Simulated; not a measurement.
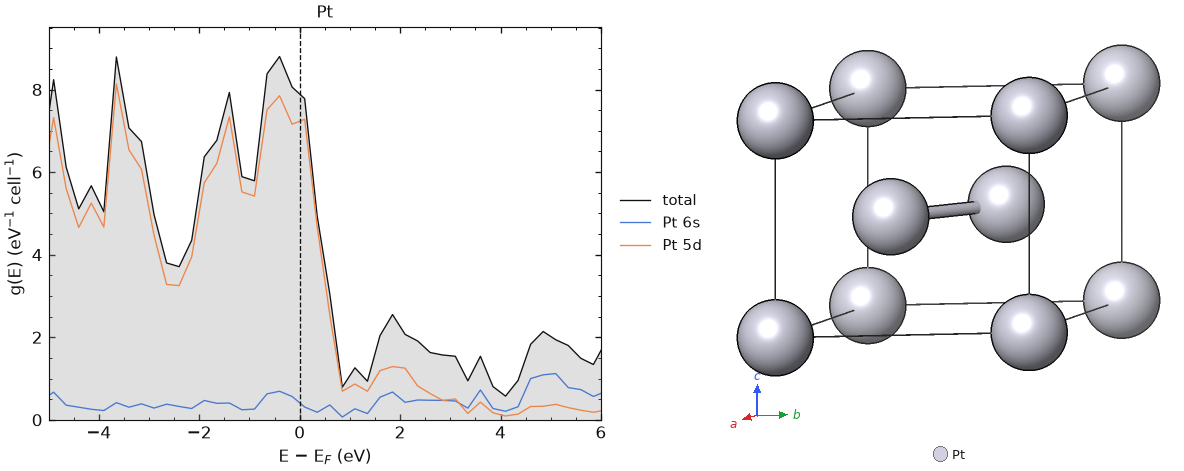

Density of states, beside the structure. Energies are counted from the Fermi level. The partial curves are projected on Löwdin-orthogonalised atomic shells.

The material is Pt, space group P6/mmm (No. 191), 6 atoms in the cell, a structure borrowed from another compound.

Level of theory: DFT with PBE, PAW plane waves, spin-orbit coupling, 9×9×5 k mesh, 420 eV cutoff, Fermi-Dirac smearing of 0.12 eV.

Question: What is the density of states at the Fermi level?

Answer: It is a metal. The density of states at the Fermi level is about 7.9 per eV and cell (mean within 0.25 eV), or 1.3 per atom.

Question: What carries the states at the Fermi level?

Answer: By projected weight, the states within 0.3 eV of the Fermi level are Pt 5d almost alone.

The structure was built from a prototype or by substitution, so it need not be a known phase. The cell is at 118 GPa in this functional.

Timing: the run behind this (6 atoms in its input) took 50 s on 2 threads (processor not recorded). The program was a development build.
